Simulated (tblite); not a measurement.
**Run report: C4H5BF3N, geometry relaxation (part 1 of 4)**

- system: C4H5BF3N, SMILES [BH3-][N+]#CCC(F)=C(F)F
- method: GFN2-xTB geometry optimisation, gas phase (tblite 0.8.0)

It belongs to a series of runs on one base structure; here: H on C replaced by CF=CF2.

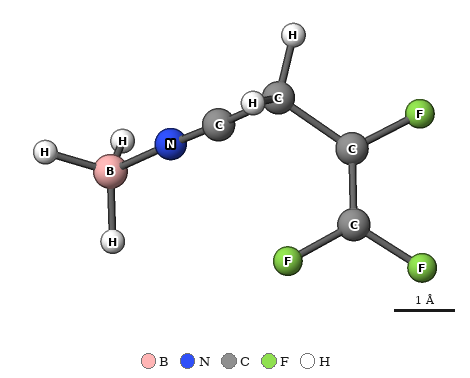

Figure 1. The input geometry (ball-and-stick view, seen at a tilt). Bond lengths as drawn: B–H 1.19 to 1.20 Å, B–N 1.48 Å, C–C 1.33 to 1.51 Å, C–F 1.36 to 1.37 Å, C–H 1.10 to 1.11 Å and C–N 1.16 Å.

### Input
```
{"job": {"kind": "relax", "xc": "GFN2-xTB", "basis": "xTB"}, "charge": 0, "multiplicity": 1}
B     -2.485700    -0.728000     1.294400
N     -1.448600    -0.127700     0.418900
C     -0.615000     0.325300    -0.242200
C      0.415100     0.920700    -1.107500
C      1.657500     0.065800    -1.062200
F      2.015500    -0.607300    -2.196600
C      2.435700    -0.008400     0.016000
F      3.564800    -0.770500     0.002700
F      2.123000     0.663600     1.156300
H     -3.082600    -1.570000     0.694800
H     -1.991000    -1.208500     2.258200
H     -3.262600     0.121400     1.632100
H      0.639500     1.946000    -0.746300
H      0.033600     0.967300    -2.140800
```

The first line tells a small driver script what to run in tblite; the rest is the geometry in Å.

Hardware: 1 CPU thread, shared host.

Run as:
```bash
OMP_NUM_THREADS=1 python <driver script> task.json out
```

### The program's output
```
step      E/eV     max force
  0    -799.78963    1.747
  1    -799.88134    0.954
  2    -799.92637    2.302
  3    -799.94946    2.068
  4    -799.98345    0.715
  5    -799.99758    0.285
  6    -800.01378    0.517
  7    -800.02191    0.346
  8    -800.02744    0.168
  9    -800.03084    0.203
 10    -800.03298    0.157
 11    -800.03425    0.079
 12    -800.03496    0.062
 13    -800.03541    0.064
 14    -800.03575    0.046
 15    -800.03601    0.047
 16    -800.03620    0.032
 17    -800.03634    0.035
 18    -800.03645    0.025
 19    -800.03656    0.033
 20    -800.03667    0.029
 21    -800.03679    0.033
 22    -800.03693    0.037
 23    -800.03706    0.026
 24    -800.03716    0.025
 25    -800.03724    0.021
 26    -800.03731    0.022
 27    -800.03739    0.024
 28    -800.03748    0.023
 29    -800.03754    0.019
 30    -800.03759    0.019
 31    -800.03765    0.023
 32    -800.03773    0.028
 33    -800.03783    0.026
 34    -800.03793    0.031
 35    -800.03807    0.034
 36    -800.03829    0.055
 37    -800.03864    0.083
 38    -800.03908    0.081
 39    -800.03946    0.042
 40    -800.03974    0.042
 41    -800.03999    0.053
 42    -800.04030    0.072
 43    -800.04062    0.057
 44    -800.04087    0.047
 45    -800.04109    0.046
 46    -800.04138    0.065
 47    -800.04156    0.096
 48    -800.04201    0.085
 49    -800.04229    0.040
 50    -800.04248    0.023
 51    -800.04254    0.029
 52    -800.04268    0.027
 53    -800.04275    0.018
 54    -800.04282    0.020
 55    -800.04289    0.023
 56    -800.04299    0.026
 57    -800.04307    0.021
 58    -800.04315    0.025
 59    -800.04325    0.030
 60    -800.04339    0.046
 61    -800.04359    0.048
 62    -800.04383    0.043
 63    -800.04408    0.051
 64    -800.04423    0.080
 65    -800.04467    0.069
 66    -800.04510    0.052
 67    -800.04560    0.035
 68    -800.04582    0.032
 69    -800.04603    0.032
 70    -800.04617    0.034
 71    -800.04634    0.031
 72    -800.04650    0.025
 73    -800.04663    0.026
 74    -800.04673    0.026
 75    -800.04686    0.039
 76    -800.04706    0.042
 77    -800.04743    0.057
 78    -800.04796    0.058
 79    -800.04854    0.081
 80    -800.04880    0.113
 81    -800.04934    0.046
 82    -800.04956    0.029
 83    -800.04983    0.031
 84    -800.05010    0.049
 85    -800.05028    0.036
 86    -800.05037    0.029
 87    -800.05044    0.024
 88    -800.05054    0.031
 89    -800.05068    0.042
 90    -800.05090    0.048
 91    -800.05115    0.030
 92    -800.05137    0.039
 93    -800.05156    0.041
 94    -800.05170    0.043
 95    -800.05184    0.038
 96    -800.05198    0.022
 97    -800.05212    0.026
 98    -800.05222    0.026
 99    -800.05231    0.026
100    -800.05240    0.020
101    -800.05249    0.025
102    -800.05258    0.027
103    -800.05269    0.028
104    -800.05277    0.020
105    -800.05280    0.009
```

### Trajectory as extended XYZ (Å, eV, eV/Å), 57 of the 106 frames kept, from step=0 to step=105
```
14
Properties=species:S:1:pos:R:3:forces:R:3 step=0 energy=-799.78963
B    -2.4857   -0.7280    1.2944   -0.2360   0.1190  -0.1050
N    -1.4486   -0.1277    0.4189   -0.1320  -0.1940   0.2580
C    -0.6150    0.3253   -0.2422   -0.0520   0.1820  -0.1520
C     0.4151    0.9207   -1.1075   -0.5070  -0.2450   0.2770
C     1.6575    0.0658   -1.0622    0.1890   0.0230  -0.4460
F     2.0155   -0.6073   -2.1966   -0.4140   0.5500   0.8840
C     2.4357   -0.0084    0.0160    0.5840  -0.4120   0.1280
F     3.5648   -0.7705    0.0027   -1.1860   1.0630   0.7190
F     2.1230    0.6636    1.1563    0.7870  -0.9550  -1.1170
H    -3.0826   -1.5700    0.6948    0.2450   0.0830  -0.2920
H    -1.9910   -1.2085    2.2582    0.4110   0.0890  -0.0490
H    -3.2626    0.1214    1.6321    0.3050   0.1560  -0.2180
H     0.6395    1.9460   -0.7463   -0.1180  -0.4470  -0.1610
H     0.0336    0.9673   -2.1408    0.1250  -0.0110   0.2750
14
Properties=species:S:1:pos:R:3:forces:R:3 step=2 energy=-799.92637
B    -2.4943   -0.7241    1.2908    0.1470  -0.0660   0.0280
N    -1.4431   -0.1301    0.4214   -1.6010  -0.9400   1.3610
C    -0.6323    0.3253   -0.2372    1.3810   0.8720  -1.2480
C     0.3976    0.9092   -1.0968   -0.0060  -0.2730   0.2360
C     1.6669    0.0730   -1.0625   -0.8130   0.5030  -0.0610
F     1.9992   -0.5883   -2.1677   -0.0510  -0.1740  -0.4480
C     2.4414   -0.0213    0.0020   -0.4920   0.1980  -0.2110
F     3.5271   -0.7322    0.0373    0.8650  -0.3950   0.4490
F     2.1577    0.6251    1.1156    0.2110   0.0450   0.4000
H    -3.0714   -1.5665    0.6806    0.1660   0.0390  -0.2690
H    -1.9722   -1.2036    2.2546    0.2370   0.1440  -0.1900
H    -3.2492    0.1301    1.6221    0.1270   0.2630  -0.1400
H     0.6337    1.9264   -0.7529   -0.1420  -0.1360   0.0270
H     0.0383    0.9666   -2.1292   -0.0290  -0.0810   0.0660
14
Properties=species:S:1:pos:R:3:forces:R:3 step=4 energy=-799.98345
B    -2.4926   -0.7255    1.2913    0.0190  -0.0320   0.0200
N    -1.4533   -0.1376    0.4321    0.3050   0.1450  -0.2110
C    -0.6323    0.3290   -0.2416   -0.5530  -0.2630   0.3690
C     0.3961    0.9035   -1.0924   -0.2760   0.0910  -0.0480
C     1.6488    0.0844   -1.0681    0.2860  -0.1700   0.2330
F     1.9946   -0.5888   -2.1736   -0.1890   0.0170  -0.2100
C     2.4350   -0.0202   -0.0018   -0.1070  -0.0830  -0.3100
F     3.5401   -0.7345    0.0532    0.0960   0.0220   0.2040
F     2.1681    0.6206    1.1197    0.1290   0.0510   0.2870
H    -3.0655   -1.5650    0.6715    0.1380   0.0360  -0.2070
H    -1.9633   -1.1992    2.2494    0.2100   0.0940  -0.1100
H    -3.2439    0.1381    1.6171    0.1270   0.1800  -0.1190
H     0.6292    1.9205   -0.7531   -0.1230  -0.0240   0.0640
H     0.0384    0.9644   -2.1260   -0.0620  -0.0650   0.0390
14
Properties=species:S:1:pos:R:3:forces:R:3 step=6 energy=-800.01378
B    -2.4920   -0.7271    1.2917   -0.0310   0.0130  -0.0110
N    -1.4560   -0.1425    0.4390   -0.3350  -0.1920   0.2730
C    -0.6504    0.3255   -0.2361    0.3440   0.1940  -0.3340
C     0.3792    0.8999   -1.0876    0.0090  -0.0740   0.0600
C     1.6453    0.0846   -1.0688    0.0630  -0.1630   0.1230
F     1.9775   -0.5843   -2.1836   -0.1760   0.0510  -0.1050
C     2.4343   -0.0258   -0.0084    0.0940   0.0150   0.2160
F     3.5463   -0.7281    0.0793    0.0150  -0.0200  -0.0510
F     2.1875    0.6126    1.1274   -0.0260   0.0280   0.0090
H    -3.0518   -1.5613    0.6516    0.0920   0.0330  -0.1070
H    -1.9423   -1.1904    2.2394    0.1320   0.0340  -0.0320
H    -3.2307    0.1547    1.6052    0.1010   0.0750  -0.0810
H     0.6178    1.9129   -0.7501   -0.1360   0.0650   0.1040
H     0.0346    0.9589   -2.1211   -0.1470  -0.0600  -0.0630
14
Properties=species:S:1:pos:R:3:forces:R:3 step=8 energy=-800.02744
B    -2.4931   -0.7279    1.2918    0.0010   0.0190  -0.0190
N    -1.4604   -0.1472    0.4453    0.0450   0.0440  -0.0750
C    -0.6593    0.3243   -0.2374    0.0910  -0.0050  -0.0670
C     0.3715    0.8950   -1.0834    0.1400  -0.0340   0.0010
C     1.6444    0.0767   -1.0629   -0.0660  -0.0470   0.0750
F     1.9570   -0.5786   -2.1951   -0.1040   0.0710   0.1110
C     2.4383   -0.0289   -0.0027    0.0540  -0.0030   0.0970
F     3.5531   -0.7265    0.0928   -0.0010  -0.0360  -0.1170
F     2.1976    0.6104    1.1348   -0.0900   0.0310  -0.0560
H    -3.0381   -1.5572    0.6331    0.0310   0.0150  -0.0200
H    -1.9219   -1.1828    2.2312    0.0340   0.0000   0.0010
H    -3.2171    0.1696    1.5933    0.0380   0.0090  -0.0280
H     0.6027    1.9110   -0.7425   -0.1090  -0.0040   0.0540
H     0.0245    0.9517   -2.1203   -0.0640  -0.0600   0.0420
14
Properties=species:S:1:pos:R:3:forces:R:3 step=9 energy=-800.03084
B    -2.4933   -0.7276    1.2915    0.0510   0.0210  -0.0310
N    -1.4603   -0.1470    0.4446    0.1210   0.0850  -0.1390
C    -0.6589    0.3237   -0.2394   -0.0040  -0.0690   0.0330
C     0.3732    0.8933   -1.0827    0.0710   0.0070  -0.0020
C     1.6440    0.0723   -1.0584   -0.0790   0.0250   0.0570
F     1.9493   -0.5757   -2.1961   -0.0550   0.0340   0.1320
C     2.4405   -0.0295    0.0013   -0.0050  -0.0160  -0.0220
F     3.5551   -0.7277    0.0919    0.0070  -0.0300  -0.0780
F     2.1968    0.6117    1.1362   -0.0630   0.0190  -0.0330
H    -3.0341   -1.5559    0.6282    0.0140   0.0090  -0.0020
H    -1.9163   -1.1811    2.2293    0.0050   0.0020  -0.0090
H    -3.2129    0.1733    1.5899    0.0150   0.0030  -0.0120
H     0.5961    1.9112   -0.7389   -0.0760  -0.0350   0.0240
H     0.0199    0.9484   -2.1196   -0.0020  -0.0570   0.0830
14
Properties=species:S:1:pos:R:3:forces:R:3 step=11 energy=-800.03425
B    -2.4903   -0.7260    1.2891    0.0670   0.0190  -0.0370
N    -1.4579   -0.1448    0.4401    0.0260   0.0120  -0.0400
C    -0.6546    0.3217   -0.2426   -0.0120  -0.0530   0.0450
C     0.3769    0.8925   -1.0816   -0.0600   0.0380   0.0240
C     1.6408    0.0697   -1.0511   -0.0170   0.0620   0.0070
F     1.9403   -0.5723   -2.1908    0.0010  -0.0480   0.0440
C     2.4422   -0.0306    0.0042   -0.0410  -0.0070  -0.0550
F     3.5566   -0.7302    0.0864   -0.0070  -0.0050  -0.0200
F     2.1926    0.6139    1.1357    0.0020  -0.0050   0.0120
H    -3.0301   -1.5541    0.6244    0.0100   0.0120   0.0090
H    -1.9116   -1.1796    2.2272   -0.0070   0.0120  -0.0280
H    -3.2086    0.1763    1.5863    0.0110  -0.0030  -0.0090
H     0.5869    1.9105   -0.7343   -0.0180   0.0040   0.0090
H     0.0161    0.9425   -2.1153    0.0440  -0.0370   0.0390
14
Properties=species:S:1:pos:R:3:forces:R:3 step=13 energy=-800.03541
B    -2.4862   -0.7244    1.2863   -0.0080  -0.0010  -0.0030
N    -1.4573   -0.1444    0.4378   -0.0410  -0.0370   0.0330
C    -0.6521    0.3192   -0.2425    0.0250   0.0010  -0.0020
C     0.3754    0.8938   -1.0795   -0.0160   0.0160   0.0140
C     1.6382    0.0725   -1.0492    0.0220   0.0220  -0.0230
F     1.9370   -0.5737   -2.1860   -0.0050  -0.0530  -0.0030
C     2.4411   -0.0312    0.0035   -0.0120   0.0110   0.0210
F     3.5560   -0.7308    0.0835   -0.0290   0.0050  -0.0180
F     2.1918    0.6137    1.1353    0.0210  -0.0120   0.0180
H    -3.0280   -1.5528    0.6235    0.0090   0.0090   0.0050
H    -1.9101   -1.1784    2.2249    0.0070   0.0080  -0.0180
H    -3.2062    0.1771    1.5845    0.0180  -0.0060  -0.0130
H     0.5826    1.9107   -0.7322   -0.0080   0.0480   0.0150
H     0.0172    0.9385   -2.1120    0.0140  -0.0110  -0.0260
14
Properties=species:S:1:pos:R:3:forces:R:3 step=15 energy=-800.03601
B    -2.4845   -0.7238    1.2848   -0.0380  -0.0180   0.0210
N    -1.4579   -0.1458    0.4373    0.0030  -0.0140   0.0030
C    -0.6509    0.3169   -0.2412    0.0130   0.0160  -0.0070
C     0.3737    0.8957   -1.0778    0.0340   0.0040  -0.0150
C     1.6381    0.0756   -1.0495    0.0110   0.0030  -0.0100
F     1.9346   -0.5780   -2.1835   -0.0160  -0.0220   0.0100
C     2.4394   -0.0309    0.0038    0.0030   0.0120   0.0240
F     3.5541   -0.7310    0.0811   -0.0190  -0.0030  -0.0130
F     2.1930    0.6128    1.1367    0.0180  -0.0040   0.0130
H    -3.0262   -1.5516    0.6230   -0.0070  -0.0110  -0.0050
H    -1.9085   -1.1772    2.2224    0.0140  -0.0040   0.0050
H    -3.2037    0.1775    1.5825    0.0040   0.0080  -0.0060
H     0.5795    1.9136   -0.7302   -0.0150   0.0210  -0.0010
H     0.0187    0.9356   -2.1116   -0.0060   0.0120  -0.0200
14
Properties=species:S:1:pos:R:3:forces:R:3 step=17 energy=-800.03634
B    -2.4854   -0.7245    1.2850    0.0010  -0.0090   0.0020
N    -1.4576   -0.1472    0.4368    0.0290   0.0040  -0.0190
C    -0.6497    0.3164   -0.2407   -0.0070   0.0080   0.0000
C     0.3745    0.8974   -1.0778    0.0060   0.0040  -0.0150
C     1.6389    0.0776   -1.0498   -0.0070   0.0060   0.0130
F     1.9324   -0.5819   -2.1814   -0.0120  -0.0040   0.0210
C     2.4384   -0.0301    0.0050    0.0030   0.0030  -0.0060
F     3.5521   -0.7315    0.0787    0.0020  -0.0140   0.0020
F     2.1946    0.6124    1.1387    0.0150   0.0040   0.0080
H    -3.0258   -1.5517    0.6225   -0.0160  -0.0190  -0.0060
H    -1.9069   -1.1768    2.2214    0.0070  -0.0080   0.0120
H    -3.2021    0.1783    1.5811   -0.0080   0.0140   0.0010
H     0.5767    1.9166   -0.7292   -0.0100  -0.0100  -0.0180
H     0.0193    0.9347   -2.1125   -0.0030   0.0210   0.0040
14
Properties=species:S:1:pos:R:3:forces:R:3 step=19 energy=-800.03656
B    -2.4860   -0.7255    1.2852    0.0270   0.0050  -0.0180
N    -1.4561   -0.1484    0.4359    0.0040  -0.0040  -0.0030
C    -0.6487    0.3171   -0.2409   -0.0130   0.0020  -0.0040
C     0.3753    0.8987   -1.0787   -0.0260   0.0040   0.0030
C     1.6391    0.0792   -1.0492   -0.0100   0.0010   0.0170
F     1.9301   -0.5850   -2.1786   -0.0050  -0.0010   0.0130
C     2.4382   -0.0292    0.0058    0.0070  -0.0030  -0.0060
F     3.5506   -0.7328    0.0772    0.0080  -0.0160   0.0080
F     2.1969    0.6124    1.1404    0.0150   0.0090   0.0000
H    -3.0266   -1.5531    0.6219   -0.0060  -0.0050   0.0080
H    -1.9054   -1.1772    2.2215   -0.0070  -0.0040   0.0000
H    -3.2016    0.1795    1.5802    0.0030  -0.0040  -0.0020
H     0.5743    1.9181   -0.7298    0.0030  -0.0030  -0.0170
H     0.0194    0.9358   -2.1131   -0.0010   0.0180   0.0010
14
Properties=species:S:1:pos:R:3:forces:R:3 step=21 energy=-800.03679
B    -2.4848   -0.7264    1.2842    0.0100   0.0030  -0.0090
N    -1.4544   -0.1501    0.4348   -0.0220  -0.0130   0.0120
C    -0.6486    0.3182   -0.2417   -0.0110   0.0010  -0.0140
C     0.3744    0.9003   -1.0795   -0.0130   0.0030   0.0090
C     1.6383    0.0811   -1.0474   -0.0070  -0.0120   0.0090
F     1.9270   -0.5883   -2.1744   -0.0030   0.0010   0.0010
C     2.4387   -0.0285    0.0064    0.0070  -0.0030   0.0110
F     3.5494   -0.7353    0.0764   -0.0020  -0.0090   0.0040
F     2.2008    0.6129    1.1420    0.0160   0.0120  -0.0070
H    -3.0279   -1.5549    0.6219    0.0110   0.0150   0.0200
H    -1.9043   -1.1778    2.2217   -0.0160   0.0020  -0.0140
H    -3.2006    0.1805    1.5790    0.0210  -0.0240  -0.0090
H     0.5719    1.9196   -0.7319    0.0120   0.0180  -0.0030
H     0.0194    0.9384   -2.1138   -0.0030   0.0050  -0.0100
14
Properties=species:S:1:pos:R:3:forces:R:3 step=22 energy=-800.03693
B    -2.4837   -0.7268    1.2833   -0.0070  -0.0040   0.0030
N    -1.4537   -0.1515    0.4342   -0.0220  -0.0100   0.0080
C    -0.6491    0.3188   -0.2424   -0.0100   0.0030  -0.0160
C     0.3735    0.9013   -1.0798    0.0050   0.0030   0.0070
C     1.6375    0.0819   -1.0460   -0.0070  -0.0170   0.0030
F     1.9250   -0.5903   -2.1717   -0.0030   0.0030  -0.0030
C     2.4391   -0.0282    0.0070    0.0020  -0.0020   0.0150
F     3.5488   -0.7373    0.0761   -0.0090  -0.0040   0.0000
F     2.2038    0.6137    1.1429    0.0160   0.0140  -0.0090
H    -3.0284   -1.5556    0.6224    0.0150   0.0170   0.0190
H    -1.9040   -1.1782    2.2214   -0.0150   0.0030  -0.0150
H    -3.1994    0.1805    1.5780    0.0240  -0.0260  -0.0100
H     0.5707    1.9209   -0.7333    0.0140   0.0220   0.0050
H     0.0193    0.9402   -2.1144   -0.0020  -0.0030  -0.0090
14
Properties=species:S:1:pos:R:3:forces:R:3 step=24 energy=-800.03716
B    -2.4821   -0.7279    1.2820   -0.0160  -0.0110   0.0150
N    -1.4529   -0.1539    0.4331   -0.0030   0.0050  -0.0120
C    -0.6510    0.3199   -0.2443   -0.0090   0.0070  -0.0100
C     0.3721    0.9037   -1.0801    0.0200   0.0060   0.0000
C     1.6358    0.0824   -1.0430   -0.0070  -0.0100  -0.0030
F     1.9212   -0.5937   -2.1671   -0.0040   0.0020  -0.0050
C     2.4398   -0.0277    0.0085   -0.0120  -0.0020   0.0040
F     3.5471   -0.7410    0.0755   -0.0150   0.0010  -0.0010
F     2.2099    0.6160    1.1442    0.0130   0.0180  -0.0060
H    -3.0287   -1.5562    0.6242    0.0070   0.0000   0.0010
H    -1.9042   -1.1788    2.2203   -0.0010  -0.0040   0.0010
H    -3.1962    0.1794    1.5757    0.0060  -0.0030  -0.0010
H     0.5694    1.9243   -0.7355    0.0110   0.0060   0.0140
H     0.0192    0.9431   -2.1156    0.0080  -0.0140   0.0050
14
Properties=species:S:1:pos:R:3:forces:R:3 step=26 energy=-800.03731
B    -2.4819   -0.7291    1.2820    0.0070  -0.0010  -0.0020
N    -1.4530   -0.1550    0.4317    0.0030   0.0080  -0.0140
C    -0.6525    0.3209   -0.2460   -0.0040   0.0080   0.0010
C     0.3724    0.9053   -1.0801   -0.0020   0.0030   0.0020
C     1.6345    0.0820   -1.0415   -0.0030   0.0030  -0.0010
F     1.9191   -0.5953   -2.1652   -0.0050  -0.0020  -0.0020
C     2.4393   -0.0276    0.0095   -0.0110  -0.0010  -0.0070
F     3.5453   -0.7430    0.0750   -0.0080  -0.0030   0.0020
F     2.2139    0.6187    1.1445    0.0060   0.0180  -0.0050
H    -3.0283   -1.5566    0.6252   -0.0050  -0.0170  -0.0130
H    -1.9046   -1.1794    2.2198    0.0100  -0.0090   0.0130
H    -3.1941    0.1785    1.5745   -0.0120   0.0150   0.0070
H     0.5696    1.9265   -0.7357    0.0090  -0.0110   0.0110
H     0.0197    0.9437   -2.1160    0.0150  -0.0090   0.0090
14
Properties=species:S:1:pos:R:3:forces:R:3 step=28 energy=-800.03748
B    -2.4813   -0.7306    1.2819    0.0150   0.0080  -0.0160
N    -1.4533   -0.1559    0.4293   -0.0060   0.0000   0.0030
C    -0.6545    0.3231   -0.2483    0.0020   0.0050   0.0120
C     0.3728    0.9074   -1.0799   -0.0180  -0.0050   0.0050
C     1.6326    0.0817   -1.0399    0.0050   0.0090   0.0000
F     1.9159   -0.5976   -2.1628   -0.0080  -0.0070   0.0020
C     2.4381   -0.0275    0.0105    0.0040   0.0020  -0.0050
F     3.5422   -0.7457    0.0747    0.0000  -0.0100   0.0030
F     2.2195    0.6233    1.1441   -0.0050   0.0140  -0.0090
H    -3.0282   -1.5584    0.6255   -0.0050  -0.0130  -0.0090
H    -1.9040   -1.1810    2.2201    0.0120  -0.0020   0.0020
H    -3.1925    0.1785    1.5735   -0.0130   0.0070   0.0080
H     0.5707    1.9283   -0.7351    0.0060  -0.0150   0.0070
H     0.0215    0.9438   -2.1159    0.0110   0.0060  -0.0040
14
Properties=species:S:1:pos:R:3:forces:R:3 step=30 energy=-800.03759
B    -2.4803   -0.7314    1.2810   -0.0080   0.0010  -0.0020
N    -1.4536   -0.1567    0.4276   -0.0080  -0.0010   0.0100
C    -0.6559    0.3250   -0.2492    0.0050   0.0000   0.0110
C     0.3722    0.9088   -1.0795   -0.0010  -0.0060   0.0000
C     1.6313    0.0822   -1.0387    0.0050   0.0010  -0.0010
F     1.9126   -0.5999   -2.1605   -0.0100  -0.0080   0.0040
C     2.4375   -0.0272    0.0111    0.0120   0.0050   0.0000
F     3.5397   -0.7485    0.0746    0.0010  -0.0080   0.0040
F     2.2237    0.6277    1.1433   -0.0090   0.0100  -0.0110
H    -3.0284   -1.5604    0.6252    0.0050   0.0040   0.0030
H    -1.9029   -1.1822    2.2202    0.0040   0.0080  -0.0170
H    -3.1917    0.1788    1.5731   -0.0010  -0.0130   0.0020
H     0.5716    1.9290   -0.7343    0.0020  -0.0060   0.0070
H     0.0236    0.9445   -2.1162    0.0020   0.0130  -0.0090
```

Cost: the GFN2-xTB geometry optimisation behind this (14 atoms in its input) needed 0.61 s (wall time) on one thread of Arm Neoverse V1, with a peak memory of 0.18 GiB. The machine was shared, so the time is rough.
